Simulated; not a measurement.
Geometry relaxation of NaYbS$_{2}$ (part 1 of 3)

- system: NaYbS$_{2}$ (R-3m, 4 atoms in the cell)
- method: DFT RPBE+U, scalar-relativistic, plane waves, PAW, Ueff = 6 eV on Yb f, spin-polarised

It belongs to a series of runs on one base structure; here: volume 23.303 Å³/atom. Figures and captions count atoms from 1; the log counts them from 0 in places.

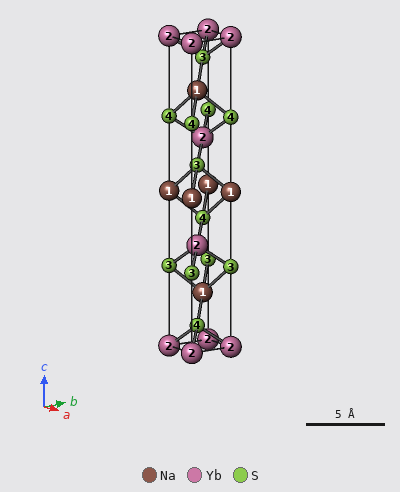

Fig. 1: The structure as given in the input (ball-and-stick view of the cell 3 times as large as that of the calculation, set on its symmetry axes, seen slightly off an axis; atoms are numbered from 1 in the order of the input). An atom can appear more than once, as a periodic image. Near neighbours in the periodic cell (some may lie outside the picture): Na has 6 S at 2.96 Å; Yb has 6 S at 2.76 Å; S has 3 Na at 2.96 Å and 3 Yb at 2.76 Å.

Input file:
```yaml
crystal:
  lattice:
    - [2.0046136444, 1.1573642272, 6.696027046]
    - [-2.0046136444, 1.1573642272, 6.696027046]
    - [0.0, -2.3147284545, 6.696027046]
  atoms:
    - { symbol: Na, position: [0.5, 0.5, 0.5] }
    - { symbol: Yb, position: [0.0, 0.0, 0.0], spin: 0.97 }
    - { symbol: S, position: [0.25878044, 0.25878044, 0.25878044] }
    - { symbol: S, position: [0.74121956, 0.74121956, 0.74121956] }
basis:
  ecutwfc: 420
  ecutrho_ratio: 4
kpoints:
  mp_grid: { grid: [8, 8, 8] }
hamiltonian:
  xc: rpbe
  hubbard:
    sites:
      - { species: Yb, l: f, u_eff: 6.0, starting_ns: start.occupation_matrices }
    ns_hold: { iters: 6 }
scf:
  occupations: { method: gaussian, width: 0.05 }
  lower_state_search: "off"
output:
  forces: true
  stress: true
  eigenvalues: true
  populations: true
magnetization:
  spin_polarized: true
relax:
  f_tol: 0.04
  max_steps: 40
  cell: { stress_tol: 0.4, fix: [volume] }
```

Hardware: 4 threads of Arm Neoverse V1, 24 GiB of memory available, shared host.

Run as:
```bash
dft run input.yaml --threads 4 --pin off --max-ram 6144MiB --backend cpu --events-out ev --progress --plain --runs-dir out
```

The program's output:
```
basis.fft_grid_basis auto: the FFT boxes are laid along the combinations [[1, 0, -1], [0, 1, -1], [0, 0, 1]] of the cell's own vectors, 4.009, 4.009 and 7.085 Å long. The dense box has 27×27×48 points. Along the cell's own vectors, as sized, it would have 48×48×48, 3.16 times as many. Of the 12 symmetry operations that the crystal satisfies within crystal.symmetry.tolerance (time reversal apart; of a slab, those that keep its plane) the dense box along the cell's own vectors carries 12, and the one as laid loses 8 of those. basis.fft_grid_basis: typed keeps the cell's own vectors: state it where this run's energies or levels are differenced outside the engine with another run's, or held beside a run that keeps those vectors.
Na: projections on atomic orbitals take those of the free atom [He] 2s2 2p6 3s1, of charge +0.00 (hamiltonian.pseudopotentials.projection_atoms); the dataset's partial waves leave at most 1.8e-8 of an orbital's norm unspanned inside its sphere
Yb: projections on atomic orbitals take those of the free atom [Kr 4d10] 4f14 5s2 5p6 5d0 6s2, of charge +0.00 (hamiltonian.pseudopotentials.projection_atoms); the dataset's partial waves leave at most 1.5e-4 of an orbital's norm unspanned inside its sphere
S: projections on atomic orbitals take those of the free atom [Ne] 3s2 3p4, of charge +0.00 (hamiltonian.pseudopotentials.projection_atoms); the dataset's partial waves leave at most 1.6e-7 of an orbital's norm unspanned inside its sphere
hamiltonian.hubbard.sites[].starting_ns: atoms 1 take their starting occupation matrices from start.occupation_matrices, whose run converged (SHA-256 )
Engine: dft, aarch64-unknown-linux-gnu
Pseudopotentials: kind: paw
Pseudopotential: Na, paw, valence charge 9, recommended cutoff 420 eV (normal), Na.paw
Pseudopotential: Yb, paw, valence charge 24, recommended cutoff 420 eV (normal), Yb.paw
Pseudopotential: S, paw, valence charge 6, recommended cutoff 420 eV (normal), S.paw
Functional definition: RPBE
  parameter kappa = 0.804
  parameter beta = 0.06672455060314922
  exchange = rpbe_x(kappa = kappa, mu = beta*pi^2/3)
  correlation = pbe_c(beta = beta)
Crystal: 4 atoms, lattice volume = 93.211 Å³
Basis set: ecut = 420 eV, 1817 PW (Γ), FFT grids on a1−a3, a2−a3, a3, exchange–correlation on 54×54×96 points (8 copies of the dense FFT grid, shifted against one another)
Bands: 28, of which v1, the nominal top of the filled ones, is band 23 counted from 1 (22 counted from 0)
Symmetry: 12 space group operations
Space group: R-3m (ITA 166), of the structure as read, at distance tolerance 4.5e-5 Å
Magnetic group: BNS 166.97 (UNI 1327), of the structure as read, at distance tolerance 4.5e-5 Å
k-points: 65 of 512
Non-local potential: Na, projectors of the file, l = 0: 3, l = 1: 2, l = 2: 1
Non-local potential: Yb, projectors of the file, l = 0: 3, l = 1: 2, l = 2: 2, l = 3: 3
Non-local potential: S, projectors of the file, l = 0: 2, l = 1: 2, l = 2: 2
PAW form: soft (Blöchl's): semilocal exchange-correlation on the pseudo side does not see the compensation charge
PAW frozen core: Na, regenerated for the run's functional, and the local potential with it (the file was generated under x = pbe(κ = 0.804, μ = 0.2195149727645171), c = pbe(β = 0.06672455060314922))
PAW frozen core: Yb, regenerated for the run's functional, and the local potential with it (the file was generated under x = pbe(κ = 0.804, μ = 0.2195149727645171), c = pbe(β = 0.06672455060314922))
PAW frozen core: S, regenerated for the run's functional, and the local potential with it (the file was generated under x = pbe(κ = 0.804, μ = 0.2195149727645171), c = pbe(β = 0.06672455060314922))
PAW one-centre angular grid: Na, 110 points (default); XC on 64 Gauss nodes
PAW one-centre angular grid: Yb, 590 points (default); XC on 64 Gauss nodes
PAW one-centre angular grid: S, 110 points (default); XC on 64 Gauss nodes
Initial density: superposition of atomic densities (chi_scale 0.1, normalization cell, long waves kept (reshape's long-wave potential 0.14 eV rms))
Starting moments: Σ|m| = 0.97 μB on 1 of 4 sites
Initial wavefunctions: pseudopotential atomic-orbital guess
Functional: x = rpbe, c = pbe(β = 0.06672455060314922)
SCF iter   1: F=—  HF=-17114.369555 eV  |F-HF|=—  |Δ(HF+E_count)|=         —  Δρ=5.12e-2 (↑2.46e-2 ↓5.12e-2)  dr2=6.21e0  dr2_m=2.87e-1  M=1.000 μB ∫|m|=1.039 μB  β_m=1.00  ethr=3.10e-3  ⟨swp⟩=6.1  Hψ=15926  notcnv=0
preconditioner: auto → Resta (q_TF=auto, 2.416 Å⁻¹)  ε∞=4.7  [insulator: Δε(μ)=3.168 eV  Ē_g=11.793 eV  σ=0.050 eV  W_gap=1.00  n_scr=28 (ndim 8)  ℏωp=22.8 eV  f_vac=0.000  D(μ)=0.00/eV (n_scr^D=0)  ε∞_Penn≈4.7]
spin=Collinear: Resta preconditioning applied to the charge; magnetization (m = ρ↑ − ρ↓) channel mixes plain (no charge-response kernel on spin).
SCF iter   2: F=—  HF=-17112.992963 eV  |F-HF|=—  |Δ(HF+E_count)|=    1.38e0  Δρ=1.81e-2 (↑1.81e-2 ↓1.70e-2)  dr2=1.73e0  dr2_m=1.13e-3  M=1.000 μB ∫|m|=1.029 μB  β_m=0.30  ethr=3.10e-3  ⟨swp⟩=4.0  Hψ=8511  notcnv=0  defer=164
SCF iter   3: F=—  HF=-17112.679221 eV  |F-HF|=—  |Δ(HF+E_count)|=   3.14e-1  Δρ=1.22e-2 (↑8.72e-3 ↓1.22e-2)  dr2=1.87e-1  dr2_m=4.97e-2  M=0.957 μB ∫|m|=0.979 μB  β_m=0.30  ethr=3.10e-3  ⟨swp⟩=2.9  Hψ=7392  notcnv=0  defer=160
SCF iter   4: F=—  HF=-17112.819112 eV  |F-HF|=—  |Δ(HF+E_count)|=   1.40e-1  Δρ=1.28e-2 (↑8.43e-3 ↓1.28e-2)  dr2=4.70e-1  dr2_m=4.50e-3  M=1.000 μB ∫|m|=1.025 μB  β_m=1.00  ethr=4.15e-4  ⟨swp⟩=3.7  Hψ=7891  notcnv=0  defer=188
SCF iter   5: F=—  HF=-17113.128373 eV  |F-HF|=—  |Δ(HF+E_count)|=   3.09e-1  Δρ=8.59e-2 (↑8.87e-3 ↓8.59e-2)  dr2=7.90e0  dr2_m=1.57e0  M=0.275 μB ∫|m|=0.299 μB  β_m=0.30  ethr=4.15e-4  ⟨swp⟩=4.1  Hψ=9534  notcnv=0  defer=157
SCF iter   6: F=—  HF=-17112.762993 eV  |F-HF|=—  |Δ(HF+E_count)|=   3.65e-1  Δρ=2.08e-2 (↑4.04e-3 ↓2.08e-2)  dr2=3.38e-1  dr2_m=1.23e-1  M=1.000 μB ∫|m|=1.020 μB  β_m=1.00  ethr=4.15e-4  ⟨swp⟩=4.4  Hψ=9015  notcnv=0  defer=152
SCF iter   7: F=—  HF=-17112.687762 eV  |F-HF|=—  |Δ(HF+E_count)|=   7.52e-2  Δρ=5.96e-3 (↑5.96e-3 ↓3.13e-3)  dr2=8.50e-2  dr2_m=1.90e-3  M=1.000 μB ∫|m|=1.025 μB  β_m=0.30  ethr=4.15e-4  ⟨swp⟩=2.9  Hψ=7806  notcnv=0  defer=152
Mixer restart at iter 7: flushing history
SCF iter   8: F=—  HF=-17112.710691 eV  |F-HF|=—  |Δ(HF+E_count)|=         —  Δρ=4.39e-3 (↑4.39e-3 ↓4.44e-4)  dr2=1.87e-2  dr2_m=4.20e-3  M=1.000 μB ∫|m|=1.024 μB  β_m=0.30  ethr=1.89e-4  ⟨swp⟩=2.1  Hψ=5689  notcnv=0  defer=152
Mixer restart at iter 8: flushing history
spin-set hold released at iteration 8 (site moments contracting): the magnetisation degrees of freedom join the quasi-Newton model from the next iteration; the mixer history was flushed
SCF iter   9: F=—  HF=-17112.725697 eV  |F-HF|=—  |Δ(HF+E_count)|=   1.50e-2  Δρ=3.87e-3 (↑2.90e-3 ↓3.87e-3)  dr2=1.29e-3  dr2_m=9.70e-3  M=0.994 μB ∫|m|=1.016 μB  β_m=0.40  ethr=4.15e-5  ⟨swp⟩=2.2  Hψ=6762  notcnv=0  defer=134
SCF iter  10: F=—  HF=-17112.736919 eV  |F-HF|=—  |Δ(HF+E_count)|=   1.12e-2  Δρ=2.43e-3 (↑2.43e-3 ↓1.83e-3)  dr2=1.72e-2  dr2_m=9.64e-5  M=1.000 μB ∫|m|=1.023 μB  β_m=0.40  ethr=2.87e-6  ⟨swp⟩=3.0  Hψ=7419  notcnv=0  defer=134
SCF iter  11: F=—  HF=-17112.740645 eV  |F-HF|=—  |Δ(HF+E_count)|=   3.73e-3  Δρ=1.45e-3 (↑3.37e-4 ↓1.45e-3)  dr2=1.38e-3  dr2_m=6.78e-4  M=0.997 μB ∫|m|=1.019 μB  β_m=0.62  ethr=2.87e-6  ⟨swp⟩=2.4  Hψ=6536  notcnv=0  defer=134
SCF iter  12: F=—  HF=-17112.741144 eV  |F-HF|=—  |Δ(HF+E_count)|=   4.99e-4  Δρ=1.93e-3 (↑6.03e-5 ↓1.93e-3)  dr2=3.71e-3  dr2_m=8.16e-4  M=0.995 μB ∫|m|=1.018 μB  β_m=0.65  ethr=2.87e-6  ⟨swp⟩=1.2  Hψ=4692  notcnv=0  defer=134  recentre
SCF iter  13: F=—  HF=-17112.741032 eV  |F-HF|=—  |Δ(HF+E_count)|=   1.12e-4  Δρ=7.93e-4 (↑5.08e-5 ↓7.93e-4)  dr2=6.30e-4  dr2_m=1.40e-4  M=0.996 μB ∫|m|=1.019 μB  β_m=0.68  ethr=2.87e-6  ⟨swp⟩=2.0  Hψ=6407  notcnv=0  defer=134
SCF iter  14: F=—  HF=-17112.740947 eV  |F-HF|=—  |Δ(HF+E_count)|=   8.52e-5  Δρ=2.95e-4 (↑4.25e-5 ↓2.95e-4)  dr2=9.70e-5  dr2_m=1.56e-5  M=0.998 μB ∫|m|=1.022 μB  β_m=0.80  ethr=1.40e-6  ⟨swp⟩=2.0  Hψ=4589  notcnv=0  defer=134
SCF iter  15: F=—  HF=-17112.740954 eV  |F-HF|=—  |Δ(HF+E_count)|=   6.63e-6  Δρ=6.63e-5 (↑1.46e-5 ↓6.63e-5)  dr2=5.16e-6  dr2_m=7.10e-7  M=0.998 μB ∫|m|=1.022 μB  β_m=0.89  ethr=2.15e-7  ⟨swp⟩=2.0  Hψ=5294  notcnv=0  defer=134
SCF iter  16: F=—  HF=-17112.740955 eV  |F-HF|=—  |Δ(HF+E_count)|=   9.65e-7  Δρ=4.16e-5 (↑4.11e-6 ↓4.16e-5)  dr2=1.96e-6  dr2_m=3.26e-7  M=0.998 μB ∫|m|=1.022 μB  β_m=0.94  ethr=1.15e-8  ⟨swp⟩=2.0  Hψ=6440  notcnv=0  defer=134
SCF iter  17: F=-17112.740955 eV  HF=-17112.740955 eV  |F-HF|=3.07e-8  |Δ(HF+E_count)|=   2.55e-8  Δρ=3.01e-6 (↑1.66e-6 ↓3.01e-6)  dr2=9.91e-9  dr2_m=2.98e-9  M=0.998 μB ∫|m|=1.022 μB  ethr=2.22e-10  ⟨swp⟩=11.2  Hψ=21450  notcnv=0
SCF 1 converged in 17 iterations: F = -17112.740955 eV  dr2 = 9.91e-9
  greatest PAW one-centre occupation: 0.999 electrons in one spin orbital (limit 2), on the Na atom at site 0 (counted from 0), in its partial waves of l = 0
relax step   1: F+E_penalty+E_count = -17112.74095458 eV  Δ(F+E_penalty+E_count) = +0.000e0 eV  max|allowed force component| = 1.835e-1 eV/Å  Δτ_max = 0.0000 Å  P = -0.406 GPa  Ω = 93.211 Å³  fix = [volume]  reactions: volume -0.406 GPa  (17 SCF iters, dr2 threshold 1.00e-7 eV, accepted)
Initial density: handed on by an earlier stage of this run
Starting moments: Σ|m| = 0.97 μB on 1 of 4 sites; this step starts from the density that it was given
Initial wavefunctions: those handed on with the density
iter 1 solved again at ethr=2.41e-5 eV; its pass at ethr=3.10e-3 eV (dr2=1.08e-2 eV) is discarded
SCF iter   1: F=—  HF=-17112.742254 eV  |F-HF|=—  |Δ(HF+E_count)|=         —  Δρ=9.59e-4 (↑7.52e-4 ↓9.59e-4)  dr2=1.09e-2  dr2_m=7.86e-5  M=1.000 μB ∫|m|=1.024 μB  β_m=0.30  ethr=2.41e-5  ⟨swp⟩=1.5  Hψ=16393  notcnv=0
preconditioner: auto → Resta (q_TF=auto, 2.416 Å⁻¹)  ε∞=3.7  [insulator: Δε(μ)=0.079 eV  Ē_g=14.956 eV  σ=0.050 eV  W_gap=0.63  n_scr=28 (ndim 8)  ℏωp=24.6 eV  f_vac=0.064  D(μ)=0.43/eV (n_scr^D=0)  ε∞_Penn≈3.7]
spin=Collinear: Resta preconditioning applied to the charge; magnetization (m = ρ↑ − ρ↓) channel mixes plain (no charge-response kernel on spin).
SCF iter   2: F=—  HF=-17112.741139 eV  |F-HF|=—  |Δ(HF+E_count)|=   1.11e-3  Δρ=1.40e-3 (↑5.22e-4 ↓1.40e-3)  dr2=3.38e-3  dr2_m=3.30e-4  M=1.000 μB ∫|m|=1.025 μB  β_m=0.29  ethr=2.41e-5  ⟨swp⟩=1.6  Hψ=3802  notcnv=0
SCF iter   3: F=—  HF=-17112.740810 eV  |F-HF|=—  |Δ(HF+E_count)|=   3.29e-4  Δρ=1.07e-3 (↑4.12e-4 ↓1.07e-3)  dr2=4.24e-3  dr2_m=1.55e-4  M=0.999 μB ∫|m|=1.023 μB  β_m=0.24  ethr=7.52e-6  ⟨swp⟩=2.0  Hψ=4779  notcnv=0
SCF iter   4: F=—  HF=-17112.740258 eV  |F-HF|=—  |Δ(HF+E_count)|=   5.52e-4  Δρ=5.55e-4 (↑1.84e-4 ↓5.55e-4)  dr2=3.36e-4  dr2_m=6.61e-5  M=1.000 μB ∫|m|=1.024 μB  β_m=0.52  ethr=7.52e-6  ⟨swp⟩=2.0  Hψ=4355  notcnv=0
SCF iter   5: F=—  HF=-17112.740225 eV  |F-HF|=—  |Δ(HF+E_count)|=   3.29e-5  Δρ=4.59e-5 (↑3.95e-5 ↓4.59e-5)  dr2=8.67e-6  dr2_m=1.06e-7  M=1.000 μB ∫|m|=1.024 μB  β_m=0.52  ethr=7.48e-7  ⟨swp⟩=2.3  Hψ=5125  notcnv=0
SCF iter   6: F=—  HF=-17112.740225 eV  |F-HF|=—  |Δ(HF+E_count)|=   1.05e-7  Δρ=4.32e-5 (↑1.94e-5 ↓4.32e-5)  dr2=2.78e-6  dr2_m=3.10e-7  M=1.000 μB ∫|m|=1.024 μB  β_m=0.76  ethr=1.93e-8  ⟨swp⟩=2.2  Hψ=6337  notcnv=0
SCF iter   7: F=—  HF=-17112.740226 eV  |F-HF|=—  |Δ(HF+E_count)|=   1.10e-6  Δρ=2.14e-5 (↑5.63e-6 ↓2.14e-5)  dr2=8.20e-7  dr2_m=7.80e-8  M=1.000 μB ∫|m|=1.024 μB  β_m=0.76  ethr=6.18e-9  ⟨swp⟩=2.0  Hψ=4496  notcnv=0
Mixer restart at iter 7: flushing history
SCF iter   8: F=—  HF=-17112.740233 eV  |F-HF|=—  |Δ(HF+E_count)|=         —  Δρ=2.79e-5 (↑4.37e-6 ↓2.79e-5)  dr2=7.16e-7  dr2_m=1.79e-7  M=1.000 μB ∫|m|=1.024 μB  β_m=0.76  ethr=1.82e-9  ⟨swp⟩=1.0  Hψ=3640  notcnv=0
SCF iter   9: F=—  HF=-17112.740342 eV  |F-HF|=—  |Δ(HF+E_count)|=   1.09e-4  Δρ=5.00e-4 (↑6.51e-6 ↓5.00e-4)  dr2=2.56e-4  dr2_m=5.47e-5  M=1.000 μB ∫|m|=1.024 μB  β_m=0.88  ethr=1.59e-9  ⟨swp⟩=2.0  Hψ=6533  notcnv=0  recentre
SCF iter  10: F=—  HF=-17112.740371 eV  |F-HF|=—  |Δ(HF+E_count)|=   2.87e-5  Δρ=6.41e-4 (↑3.10e-6 ↓6.41e-4)  dr2=4.29e-4  dr2_m=8.73e-5  M=1.000 μB ∫|m|=1.024 μB  β_m=0.35  ethr=1.59e-9  ⟨swp⟩=2.0  Hψ=6587  notcnv=0
SCF iter  11: F=—  HF=-17112.740363 eV  |F-HF|=—  |Δ(HF+E_count)|=   7.94e-6  Δρ=4.07e-4 (↑3.58e-5 ↓4.07e-4)  dr2=1.88e-4  dr2_m=3.00e-5  M=1.000 μB ∫|m|=1.024 μB  β_m=0.20  ethr=1.59e-9  ⟨swp⟩=3.0  Hψ=8276  notcnv=0
SCF iter  12: F=—  HF=-17112.740357 eV  |F-HF|=—  |Δ(HF+E_count)|=   5.75e-6  Δρ=4.70e-5 (↑1.81e-5 ↓4.70e-5)  dr2=4.04e-6  dr2_m=2.58e-7  M=1.000 μB ∫|m|=1.024 μB  β_m=0.50  ethr=1.59e-9  ⟨swp⟩=3.1  Hψ=9293  notcnv=0
SCF iter  13: F=—  HF=-17112.740380 eV  |F-HF|=—  |Δ(HF+E_count)|=   2.31e-5  Δρ=3.65e-5 (↑1.37e-5 ↓3.65e-5)  dr2=1.83e-6  dr2_m=1.79e-7  M=1.000 μB ∫|m|=1.024 μB  β_m=0.75  ethr=1.59e-9  ⟨swp⟩=3.0  Hψ=9276  notcnv=0
SCF iter  14: F=—  HF=-17112.740381 eV  |F-HF|=—  |Δ(HF+E_count)|=   1.05e-6  Δρ=1.11e-5 (↑2.92e-6 ↓1.11e-5)  dr2=9.60e-8  dr2_m=2.65e-8  M=1.000 μB ∫|m|=1.024 μB  β_m=0.87  ethr=8.89e-10  ⟨swp⟩=4.5  Hψ=19412  notcnv=0
SCF iter  15: F=—  HF=-17112.740382 eV  |F-HF|=—  |Δ(HF+E_count)|=   8.61e-7  Δρ=1.51e-5 (↑2.44e-6 ↓1.51e-5)  dr2=2.14e-7  dr2_m=5.37e-8  M=1.000 μB ∫|m|=1.024 μB  β_m=0.94  ethr=2.13e-10  ⟨swp⟩=5.6  Hψ=15919  notcnv=0
iter 16 did not close the SCF: its close was put off for a magnetic moment that had not settled (scf_convergence_deferred on its scf_iter line)
SCF iter  16: F=-17112.740382 eV  HF=-17112.740382 eV  |F-HF|=5.17e-8  |Δ(HF+E_count)|=   9.89e-8  Δρ=1.05e-5 (↑6.77e-7 ↓1.05e-5)  dr2=1.16e-7  dr2_m=2.44e-8  M=1.000 μB ∫|m|=1.024 μB  β_m=0.97  ethr=2.13e-10  ⟨swp⟩=4.9  Hψ=14637  notcnv=0
SCF iter  17: F=-17112.740382 eV  HF=-17112.740382 eV  |F-HF|=1.19e-9  |Δ(HF+E_count)|=   3.68e-8  Δρ=1.91e-6 (↑3.53e-7 ↓1.91e-6)  dr2=3.99e-9  dr2_m=7.11e-10  M=1.000 μB ∫|m|=1.024 μB  ethr=2.13e-10  ⟨swp⟩=2.4  Hψ=13823  notcnv=0
SCF 2 converged in 17 iterations: F = -17112.740382 eV  dr2 = 3.99e-9
relax step   2: F+E_penalty+E_count = -17112.74038239 eV  Δ(F+E_penalty+E_count) = +5.722e-4 eV  max|allowed force component| = 2.002e-1 eV/Å  Δτ_max = 0.0490 Å  P = +0.415 GPa  Ω = 93.211 Å³  fix = [volume]  (17 SCF iters, dr2 threshold 4.00e-7 eV, rejected (line search))
iter 1 solved again at ethr=8.75e-6 eV; its pass at ethr=3.10e-3 eV (dr2=3.94e-3 eV) is discarded
```
